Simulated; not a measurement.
# Simulated STM of Au(110)-(1x3)-Tl surface alloy

Aim: Tersoff-Hamann images and vacuum spectra of Au(110)-(1x3)-Tl surface alloy.

Calculated with an electronic-structure code; plane-wave DFT, PBE-D3(BJ), built-in PAW, in the first sound run; inputs show where later runs differ.

## Step 1: The starting structure

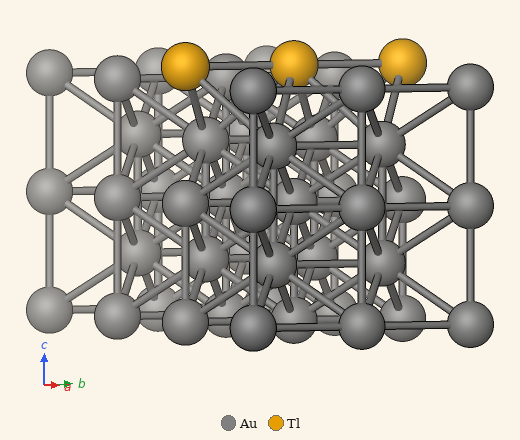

The cell as given, from the side, with the c axis up (gold grey, thallium orange). 1×2×1 cells are drawn. Some periodic images of atoms are drawn too.

The cell holds 15 atoms: 14 Au and 1 Tl. Its edges and angles: a = 12.240 Å, b = 2.885 Å, c = 23.214 Å, α = 90.0°, β = 90.0°, γ = 90.0°. Vacuum lies along c.

## Step 2: Relaxing the slab

The structure is relaxed first, because levels and dipoles at a surface follow the positions of the outer atoms.

input.yaml

```yaml
crystal:
  lattice:
    - [12.24, 0.0, 0.0]
    - [0.0, 2.8849956672, 0.0]
    - [0.0, 0.0, 23.2139913345]
  atoms:
    - { symbol: Au, position: [0.0, 0.0, 0.3661584894] }
    - { symbol: Au, position: [0.33333333, 0.0, 0.3661584894] }
    - { symbol: Au, position: [0.66666667, 0.0, 0.3661584894] }
    - { symbol: Au, position: [0.16666667, 0.5, 0.4282976456] }
    - { symbol: Au, position: [0.5, 0.5, 0.4282976456] }
    - { symbol: Au, position: [0.83333333, 0.5, 0.4282976456] }
    - { symbol: Au, position: [0.0, 0.0, 0.4904368018] }
    - { symbol: Au, position: [0.33333333, 0.0, 0.4904368018] }
    - { symbol: Au, position: [0.66666667, 0.0, 0.4904368018] }
    - { symbol: Au, position: [0.16666667, 0.5, 0.552575958] }
    - { symbol: Au, position: [0.5, 0.5, 0.552575958] }
    - { symbol: Au, position: [0.83333333, 0.5, 0.552575958] }
    - { symbol: Au, position: [0.0, 0.0, 0.6147151142] }
    - { symbol: Au, position: [0.33333333, 0.0, 0.6147151142] }
    - { symbol: Tl, position: [0.66666667, 0.0, 0.6338415106] }
kpoints:
  mp_grid: { grid: [3, 10, 1] }
hamiltonian:
  xc: pbe
  dispersion: d3bj
scf:
  occupations: { method: fermi_dirac, width: 0.1 }
  convergence: { dr2_threshold: 1.0e-08 }
efield:
  axis: 3
  dipole_correction: true
  ramp_position: 0.97
  ramp_width: 0.06
relax:
  f_tol: 0.015
  max_steps: 90
  constraints: [{ sites: [0, 1, 2, 3, 4, 5] }]
output:
  write_potential: true
  write_density: true
  volumetric_format: npy
```

Run with:

```bash
> dft run input.yaml --threads 4 --pin off --max-ram 12288MiB --backend cpu --events-out ev --progress --plain --runs-dir out
```

Numbers of over 12 decimals in the logs are rounded to 6 here.

The program printed:

```text
Engine: dft, x86_64-unknown-linux-gnu
Pseudopotentials: kind: paw
Pseudopotential: Au, paw, valence charge 19, recommended cutoff 420 eV (normal), Au.paw
Pseudopotential: Tl, paw, valence charge 13, recommended cutoff 420 eV (normal), Tl.paw
Functional definition: PBE
  parameter kappa = 0.804
  parameter beta = 0.066725
  exchange = pbe_x(kappa = kappa, mu = beta*pi^2/3)
  correlation = pbe_c(beta = beta)
Crystal: 15 atoms, lattice volume = 819.741 Å³
Basis set: ecut = 420 eV, 15985 PW (Γ), exchange–correlation on 180×40×320 points (8 copies of the dense FFT grid, shifted against one another)
Bands: 168, of which v1, the nominal top of the filled ones, is band 140 counted from 1 (139 counted from 0)
Symmetry: 4 space group operations
Space group: Pmm2 (ITA 25), of the structure as read, at distance tolerance 9.4e-5 Å
k-points: 12 of 30
Non-local potential: Au, projectors of the file, l = 0: 3, l = 1: 2, l = 2: 2, l = 3: 1
Non-local potential: Tl, projectors of the file, l = 0: 2, l = 1: 2, l = 2: 2, l = 3: 1
PAW form: soft (Blöchl's): semilocal exchange-correlation on the pseudo side does not see the compensation charge
PAW one-centre angular grid: Au, 590 points (default); XC on 64 Gauss nodes
PAW one-centre angular grid: Tl, 590 points (default); XC on 64 Gauss nodes
Initial density: superposition of atomic densities (neutral atoms: chi_scale 0, normalization atom), corrected by the library's trained network
Initial wavefunctions: pseudopotential atomic-orbital guess
Functional: x = pbe(κ = 0.804, μ = 0.219515), c = pbe(β = 0.066725)
SCF iter   1: F=—  HF=-195537.683184 eV  |F-HF|=—  |Δ(HF+E_count)|=         —  Δρ=2.12e-3  dr2=3.38e-1  ethr=1.77e-3  p=0.071 e·Å  D=1.56e-2 V/Å  ΔV_dip=-0.36 eV  dr2_dipole=3.54e-2  V_vac-E_F(+/−)=4.20/4.56 eV  ⟨swp⟩=7.7  Hψ=8476  notcnv=0  defer=99
efield: sawtooth ramp at fractional position 0.9700 (set: `efield.ramp_position`, or a place that a band, a saddle search or an elastic batch's reference lends), width 0.0600; the density the first Hamiltonian is built on has a dipole p = 0.071 e·Å; the dipole correction subtracts the counter field D = 1.56e-2 V/Å, which shifts the + side's vacuum level by -0.36 eV against the − side's; the planar-averaged density in the ramp window peaks in size at 8.1e-6 e/Å³
preconditioner: auto → LDOS  [metal: Δε(μ)=0.020 eV  Ē_g=8.758 eV  σ=0.100 eV  W_gap=0.05  n_scr=142 (ndim 8)  ℏωp=16.8 eV  f_vac=0.615  D(μ)=5.51/eV (n_scr^D=28)  β→1.0]
SCF iter   2: F=—  HF=-195537.701317 eV  |F-HF|=—  |Δ(HF+E_count)|=   1.81e-2  Δρ=1.94e-3  dr2=8.71e-2  ethr=1.21e-4  p=0.107 e·Å  D=2.36e-2 V/Å  ΔV_dip=-0.55 eV  dr2_dipole=1.64e-4  V_vac-E_F(+/−)=4.45/4.99 eV  ⟨swp⟩=2.2  Hψ=3417  notcnv=0  defer=165
SCF iter   3: F=—  HF=-195537.684791 eV  |F-HF|=—  |Δ(HF+E_count)|=   1.65e-2  Δρ=3.96e-4  dr2=2.75e-3  ethr=3.12e-5  p=0.101 e·Å  D=2.24e-2 V/Å  ΔV_dip=-0.52 eV  dr2_dipole=1.62e-4  V_vac-E_F(+/−)=4.40/4.92 eV  ⟨swp⟩=2.0  Hψ=2850  notcnv=0  defer=165
SCF iter   4: F=—  HF=-195537.684432 eV  |F-HF|=—  |Δ(HF+E_count)|=   3.59e-4  Δρ=1.12e-4  dr2=2.62e-4  ethr=9.84e-7  p=0.103 e·Å  D=2.28e-2 V/Å  ΔV_dip=-0.53 eV  dr2_dipole=2.52e-5  V_vac-E_F(+/−)=4.41/4.94 eV  ⟨swp⟩=3.5  Hψ=4049  notcnv=0  defer=165
SCF iter   5: F=—  HF=-195537.684454 eV  |F-HF|=—  |Δ(HF+E_count)|=   2.21e-5  Δρ=3.85e-5  dr2=2.73e-5  ethr=9.39e-8  p=0.104 e·Å  D=2.30e-2 V/Å  ΔV_dip=-0.53 eV  dr2_dipole=2.18e-8  V_vac-E_F(+/−)=4.42/4.95 eV  ⟨swp⟩=2.0  Hψ=2861  notcnv=0  defer=165
SCF iter   6: F=—  HF=-195537.684410 eV  |F-HF|=—  |Δ(HF+E_count)|=   4.48e-5  Δρ=1.45e-5  dr2=2.09e-6  ethr=9.79e-9  p=0.104 e·Å  D=2.30e-2 V/Å  ΔV_dip=-0.53 eV  dr2_dipole=4.34e-9  V_vac-E_F(+/−)=4.42/4.95 eV  ⟨swp⟩=2.1  Hψ=2877  notcnv=0  defer=165
SCF iter   7: F=—  HF=-195537.684586 eV  |F-HF|=—  |Δ(HF+E_count)|=   1.76e-4  Δρ=4.77e-6  dr2=2.34e-7  ethr=7.49e-10  p=0.104 e·Å  D=2.30e-2 V/Å  ΔV_dip=-0.53 eV  dr2_dipole=4.14e-9  V_vac-E_F(+/−)=4.42/4.95 eV  ⟨swp⟩=3.3  Hψ=3585  notcnv=0  defer=148
SCF iter   8: F=—  HF=-195537.684586 eV  |F-HF|=—  |Δ(HF+E_count)|=   5.04e-7  Δρ=1.54e-6  dr2=2.88e-8  ethr=8.40e-11  p=0.104 e·Å  D=2.30e-2 V/Å  ΔV_dip=-0.53 eV  dr2_dipole=1.09e-12  V_vac-E_F(+/−)=4.42/4.95 eV  ⟨swp⟩=2.1  Hψ=2857  notcnv=0  defer=143
SCF iter   9: F=-195537.684586 eV  HF=-195537.684586 eV  |F-HF|=4.39e-8  |Δ(HF+E_count)|=   2.93e-8  Δρ=4.77e-7  dr2=2.21e-9  ethr=3.58e-12  p=0.104 e·Å  D=2.30e-2 V/Å  ΔV_dip=-0.53 eV  dr2_dipole=4.65e-11  V_vac-E_F(+/−)=4.42/4.95 eV  ⟨swp⟩=10.0  Hψ=13785  notcnv=0
SCF 1 converged in 9 iterations: F = -195537.684586 eV  dr2 = 2.21e-9
  greatest PAW one-centre occupation: 1.000 electrons in one spin orbital (limit 2), on the Au atom at site 9 (counted from 0), in its partial waves of l = 0
relax step   1: F+E_penalty+E_count = -195537.68458648 eV  Δ(F+E_penalty+E_count) = +0.000e0 eV  max|allowed force component| = 5.773e-1 eV/Å  Δτ_max = 0.0000 Å  (9 SCF iters, accepted)
Initial density: handed on by an earlier stage of this run
Initial wavefunctions: those handed on with the density
iter 1 solved again at ethr=7.75e-5 eV; its pass at ethr=3.10e-3 eV (dr2=2.16e-1 eV) is discarded
SCF iter   1: F=—  HF=-195537.874369 eV  |F-HF|=—  |Δ(HF+E_count)|=         —  Δρ=4.90e-3  dr2=2.16e-1  ethr=7.75e-5  p=0.104 e·Å  D=2.30e-2 V/Å  ΔV_dip=-0.53 eV  dr2_dipole=1.77e-2  V_vac-E_F(+/−)=4.44/4.98 eV  ⟨swp⟩=1.9  Hψ=8158  notcnv=0  defer=163
efield: sawtooth ramp at fractional position 0.9700 (set: `efield.ramp_position`, or a place that a band, a saddle search or an elastic batch's reference lends), width 0.0600; the density the first Hamiltonian is built on has a dipole p = 0.104 e·Å; the dipole correction subtracts the counter field D = 2.30e-2 V/Å, which shifts the + side's vacuum level by -0.53 eV against the − side's; the planar-averaged density in the ramp window peaks in size at 6.3e-6 e/Å³
preconditioner: auto → LDOS  [metal: Δε(μ)=0.049 eV  Ē_g=8.759 eV  σ=0.100 eV  W_gap=0.12  n_scr=142 (ndim 8)  ℏωp=16.8 eV  f_vac=0.611  D(μ)=5.15/eV (n_scr^D=26)  β→1.0]
SCF iter   2: F=—  HF=-195537.879886 eV  |F-HF|=—  |Δ(HF+E_count)|=   5.52e-3  Δρ=2.99e-3  dr2=2.20e-1  ethr=7.75e-5  p=0.122 e·Å  D=2.69e-2 V/Å  ΔV_dip=-0.62 eV  dr2_dipole=2.05e-2  V_vac-E_F(+/−)=4.35/4.97 eV  ⟨swp⟩=2.0  Hψ=3520  notcnv=0  defer=163
SCF iter   3: F=—  HF=-195537.833768 eV  |F-HF|=—  |Δ(HF+E_count)|=   4.61e-2  Δρ=6.84e-4  dr2=5.91e-3  ethr=7.75e-5  p=0.115 e·Å  D=2.53e-2 V/Å  ΔV_dip=-0.59 eV  dr2_dipole=1.21e-4  V_vac-E_F(+/−)=4.39/4.98 eV  ⟨swp⟩=2.0  Hψ=3170  notcnv=0  defer=163
[...]
SCF iter   7: F=—  HF=-195537.842854 eV  |F-HF|=—  |Δ(HF+E_count)|=   1.12e-7  Δρ=1.07e-6  dr2=1.41e-8  ethr=8.85e-11  p=0.121 e·Å  D=2.68e-2 V/Å  ΔV_dip=-0.62 eV  dr2_dipole=1.92e-9  V_vac-E_F(+/−)=4.35/4.97 eV  ⟨swp⟩=2.1  Hψ=2841  notcnv=0  defer=170
SCF iter   8: F=-195537.842854 eV  HF=-195537.842854 eV  |F-HF|=6.52e-9  |Δ(HF+E_count)|=   3.62e-8  Δρ=3.46e-7  dr2=1.65e-9  ethr=3.58e-12  p=0.121 e·Å  D=2.68e-2 V/Å  ΔV_dip=-0.62 eV  dr2_dipole=5.15e-11  V_vac-E_F(+/−)=4.35/4.97 eV  ⟨swp⟩=9.4  Hψ=12790  notcnv=0
SCF 3 converged in 8 iterations: F = -195537.842854 eV  dr2 = 1.65e-9
relax step   3: F+E_penalty+E_count = -195537.84285431 eV  Δ(F+E_penalty+E_count) = -1.006e-2 eV  max|allowed force component| = 2.579e-2 eV/Å  Δτ_max = 0.0541 Å  (8 SCF iters, accepted)
SCF iter   1: F=—  HF=-195537.844254 eV  |F-HF|=—  |Δ(HF+E_count)|=         —  Δρ=4.89e-4  dr2=1.98e-3  ethr=6.46e-6  p=0.121 e·Å  D=2.68e-2 V/Å  ΔV_dip=-0.62 eV  dr2_dipole=2.25e-5  V_vac-E_F(+/−)=4.35/4.97 eV  ⟨swp⟩=3.9  Hψ=4873  notcnv=0  defer=172
efield: sawtooth ramp at fractional position 0.9700 (set: `efield.ramp_position`, or a place that a band, a saddle search or an elastic batch's reference lends), width 0.0600; the density the first Hamiltonian is built on has a dipole p = 0.121 e·Å; the dipole correction subtracts the counter field D = 2.68e-2 V/Å, which shifts the + side's vacuum level by -0.62 eV against the − side's; the planar-averaged density in the ramp window peaks in size at 7.9e-6 e/Å³
preconditioner: auto → LDOS  [metal: Δε(μ)=0.053 eV  Ē_g=8.753 eV  σ=0.100 eV  W_gap=0.13  n_scr=142 (ndim 8)  ℏωp=16.8 eV  f_vac=0.610  D(μ)=5.13/eV (n_scr^D=26)  β→1.0]
SCF iter   2: F=—  HF=-195537.844146 eV  |F-HF|=—  |Δ(HF+E_count)|=   1.08e-4  Δρ=2.88e-4  dr2=1.30e-3  ethr=7.08e-7  p=0.123 e·Å  D=2.71e-2 V/Å  ΔV_dip=-0.63 eV  dr2_dipole=1.16e-7  V_vac-E_F(+/−)=4.34/4.97 eV  ⟨swp⟩=2.0  Hψ=3839  notcnv=0  defer=172
SCF iter   3: F=—  HF=-195537.843807 eV  |F-HF|=—  |Δ(HF+E_count)|=   3.40e-4  Δρ=6.31e-5  dr2=4.17e-5  ethr=4.64e-7  p=0.123 e·Å  D=2.72e-2 V/Å  ΔV_dip=-0.63 eV  dr2_dipole=7.09e-7  V_vac-E_F(+/−)=4.34/4.97 eV  ⟨swp⟩=2.0  Hψ=3327  notcnv=0  defer=172
SCF iter   4: F=—  HF=-195537.843806 eV  |F-HF|=—  |Δ(HF+E_count)|=   6.60e-7  Δρ=1.90e-5  dr2=5.24e-6  ethr=1.49e-8  p=0.123 e·Å  D=2.72e-2 V/Å  ΔV_dip=-0.63 eV  dr2_dipole=1.27e-7  V_vac-E_F(+/−)=4.34/4.97 eV  ⟨swp⟩=3.0  Hψ=3967  notcnv=0  defer=172
SCF iter   5: F=—  HF=-195537.843965 eV  |F-HF|=—  |Δ(HF+E_count)|=   1.59e-4  Δρ=4.80e-6  dr2=3.56e-7  ethr=1.88e-9  p=0.123 e·Å  D=2.72e-2 V/Å  ΔV_dip=-0.63 eV  dr2_dipole=2.27e-8  V_vac-E_F(+/−)=4.34/4.97 eV  ⟨swp⟩=2.2  Hψ=2852  notcnv=0  defer=172
SCF iter   6: F=—  HF=-195537.843965 eV  |F-HF|=—  |Δ(HF+E_count)|=   1.11e-7  Δρ=2.06e-6  dr2=9.63e-8  ethr=1.27e-10  p=0.123 e·Å  D=2.72e-2 V/Å  ΔV_dip=-0.63 eV  dr2_dipole=7.15e-9  V_vac-E_F(+/−)=4.34/4.97 eV  ⟨swp⟩=2.9  Hψ=3141  notcnv=0  defer=172
SCF iter   7: F=-195537.843965 eV  HF=-195537.843965 eV  |F-HF|=1.04e-8  |Δ(HF+E_count)|=   2.34e-8  Δρ=4.63e-7  dr2=2.67e-9  ethr=3.58e-12  p=0.123 e·Å  D=2.72e-2 V/Å  ΔV_dip=-0.63 eV  dr2_dipole=3.46e-10  V_vac-E_F(+/−)=4.34/4.97 eV  ⟨swp⟩=8.3  Hψ=14161  notcnv=0
SCF 4 converged in 7 iterations: F = -195537.843965 eV  dr2 = 2.67e-9
  greatest PAW one-centre occupation: 1.000 electrons in one spin orbital (limit 2), on the Au atom at site 5 (counted from 0), in its partial waves of l = 0
relax step   4: F+E_penalty+E_count = -195537.84396495 eV  Δ(F+E_penalty+E_count) = -1.111e-3 eV  max|allowed force component| = 1.056e-2 eV/Å  Δτ_max = 0.0220 Å  (7 SCF iters, accepted)
NSCF: frozen V_eff on 12 k-points
the band table was solved once a step of the walk had ended and its energy, with any forces and stress, was formed, with the checks that follow a solve (10131 applications of the Hamiltonian). They found nothing against the state; the energy, forces and stress were not computed again (output.eigenvalues in the input reference)
SCF converged after 7 iterations
Free energy (F): -195537.843965 eV
Harris-Foulkes:  -195537.843965 eV  (|F-HF|=1.04e-8)
Internal energy: -195537.677564 eV  (E = F + TS)
E sigma→0 (E₀):  -195537.760764 eV
Entropy (-TS):   -0.166401 eV (-11.093 meV/atom)
Fermi energy:    3.177013 eV
Dipole field:    D = 0.027198 V/Å  (p = 0.123212 e·Å, saw-weighted, corrected)
Work function:   Φ+ = 4.3412 eV   Φ− = 4.9726 eV
Levels:          The Fermi level and band energies are counted from a zero that moves with the ramp; work functions are not
--- Per-component energies (eV) ---
  E_band       = -7527.475966
  E_kinetic    = 8794.883629
  E_local      = -386520.674147  (includes V_loc(G=0)·N_el)
  E_nonlocal   = 1358.987547
  E_hartree    = 189080.466073
  E_xc         = -3413.778175
  E_vxc        = -3982.207324  (∫ρ·V_xc dr)
  E_paw        = -146061.278707  (= ΣΔE_a)
  E_vpaw       = -5340.945003  (= ΣTr[D̂ρ^β])
  E_aug_tail   = 0.020317  (compensation charges beyond the density's cutoff)
  E_efield     = 0.001676  (sawtooth field / dipole correction)
  E_vefield    = 1.520576  (∫n·V_field dr)
  E_ewald      = 141230.242069
  E_disp       = -6.547846  (pairwise vdW)
  E_smearing   = -0.166401  (= −TS)
  E_closure    = -0.000000  (closes the sum)
  Σ components = -195537.843965   (vs F -195537.843965, Δ=0.00e0)
--- Forces (eV/Å), atoms counted from 1 ---
  atom   1  Au    -0.01922636     0.00000000     0.19710868
  atom   2  Au     0.01922636     0.00000000     0.19710868
  atom   3  Au     0.00000000     0.00000000     0.31554982
  atom   4  Au     0.00000000     0.00000000    -0.28312406
  atom   5  Au     0.09532093     0.00000000    -0.21448225
  atom   6  Au    -0.09532093     0.00000000    -0.21448225
  atom   7  Au     0.00443501     0.00000000     0.00044146
  atom   8  Au    -0.00443501     0.00000000     0.00044146
  atom   9  Au     0.00000000     0.00000000    -0.01048118
  atom  10  Au     0.00000000     0.00000000     0.00523114
  atom  11  Au    -0.00079195     0.00000000     0.01055567
  atom  12  Au     0.00079195     0.00000000     0.01055567
  atom  13  Au    -0.00274600     0.00000000    -0.00751445
  atom  14  Au     0.00274600     0.00000000    -0.00751445
  atom  15  Tl     0.00000000     0.00000000     0.00060668
  max |Σ_I F_I| component: 6.32e-7 eV/Å
--- Band table (eV; the first three rows and the last of 12) ---
  k-point 0: bands = [... 136 lower, 1.4435, 1.5567, 1.5752, 1.6545, 1.9975, 2.0571, 2.5513, 3.3974, ... 24 higher]
  k-point 1: bands = [... 136 lower, 1.3336, 1.4159, 1.9132, 2.0732, 2.4546, 2.4588, 3.0021, 3.6847, ... 24 higher]
  k-point 2: bands = [... 136 lower, 1.6256, 1.7898, 2.4151, 2.8932, 3.2278, 3.2509, 3.8065, 4.2221, ... 24 higher]
  k-point 11: bands = [... 136 lower, 3.5334, 3.7477, 3.7704, 4.1441, 4.3802, 4.7297, 4.8716, 5.6208, ... 24 higher]
--- Relaxed structure (4 steps of the walk, 4 accepted, 0 SCFs on fresh bases) ---
  F+E_penalty+E_count = -195537.84396495 eV   max|allowed force component| = 1.056e-2 eV/Å
  atoms:
    - { symbol: Au, position: [1.6666666713405221e-9, 0.0, 0.3661584894] }
    - { symbol: Au, position: [0.333333, 0.0, 0.3661584894] }
    - { symbol: Au, position: [0.666667, 0.0, 0.3661584894] }
    - { symbol: Au, position: [0.166667, 0.5, 0.4282976456] }
    - { symbol: Au, position: [0.500000, 0.5, 0.4282976456] }
    - { symbol: Au, position: [0.833333, 0.5, 0.4282976456] }
    - { symbol: Au, position: [0.00137718, 0.0, 0.491750] }
    - { symbol: Au, position: [0.331956, 0.0, 0.491750] }
    - { symbol: Au, position: [0.666667, 0.0, 0.496689] }
    - { symbol: Au, position: [0.166667, 0.5, 0.560484] }
    - { symbol: Au, position: [0.503914, 0.5, 0.558909] }
    - { symbol: Au, position: [0.829420, 0.5, 0.558909] }
    - { symbol: Au, position: [-0.00446738, 0.0, 0.616064] }
    - { symbol: Au, position: [0.337801, 0.0, 0.616064] }
    - { symbol: Tl, position: [0.666667, 0.0, 0.645476] }
```

Run time: 1.7 min. Hardware: 4 threads of AMD EPYC 9R14 (Zen 4), shared host; peak memory 3.2 GiB; 6.6 min of CPU time.

Step by step:

```
step  energy less that of the first step (eV)  largest force component (eV/Å)
   1                                   0.0000                          0.5773
   2                                  -0.1482                          0.1371
   3                                  -0.1583                          0.0258
   4                                  -0.1594                          0.0106
```

The run keeps the 4 symmetry operations that it works with, so distortions that break them were not tested.

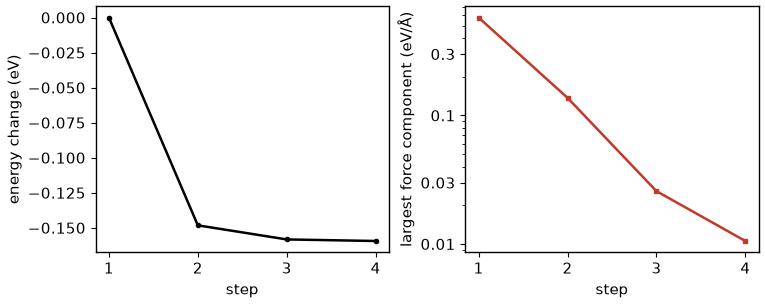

Energy and largest force along the relaxation.

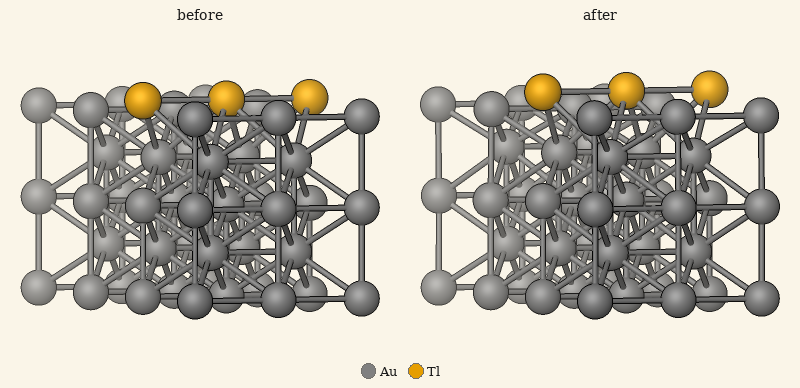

Before and after, at one scale.

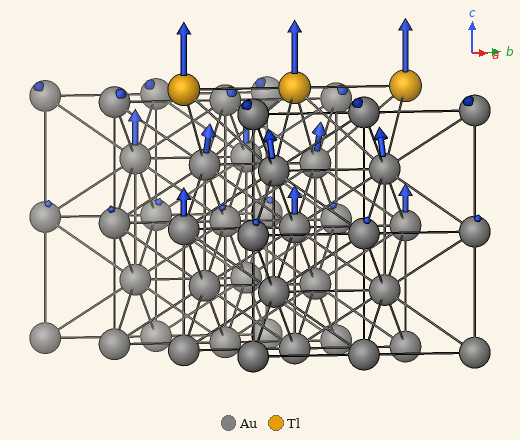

Displacements in the relaxation, exaggerated; the longest in the cell stands for 0.27 Å. 1×2×1 cells are drawn. Some periodic images of atoms are drawn too.

The atoms that moved most (Å):

```
atom      dx     dy     dz  length
Tl15   0.000  0.000  0.270   0.270
Au10   0.000  0.000  0.184   0.184
Au11   0.048  0.000  0.147   0.155
Au12  -0.048  0.000  0.147   0.155
 Au9   0.000  0.000  0.145   0.145
Au14   0.055  0.000  0.031   0.063
Au13  -0.055  0.000  0.031   0.063
 Au7   0.017  0.000  0.030   0.035
```

Numbers from this step:

- energy at zero smearing: -195537.7608 eV
- work function, upper face: 4.341 eV
- work function, lower face: 4.973 eV
- dipole along the normal: 0.1232 e·Å
- step between the vacuum levels: -0.6314 eV

The relaxation took 4 steps and lowered the energy by 0.16 eV; the largest force on the free atoms ends at 0.011 eV/Å.

The work function of the upper face is 4.34 eV.

(Part 1 of 3 ends here.)

[Logs are printed without paths, hosts, clocks, repeated set-up lines and the standing remarks that a program may print on its own settings, such as how far it seeks lower states.]

[Hosts, paths, dates, database ids (printed as entryN), source tags and the programs' standing remarks are cut or masked in the printed files.]
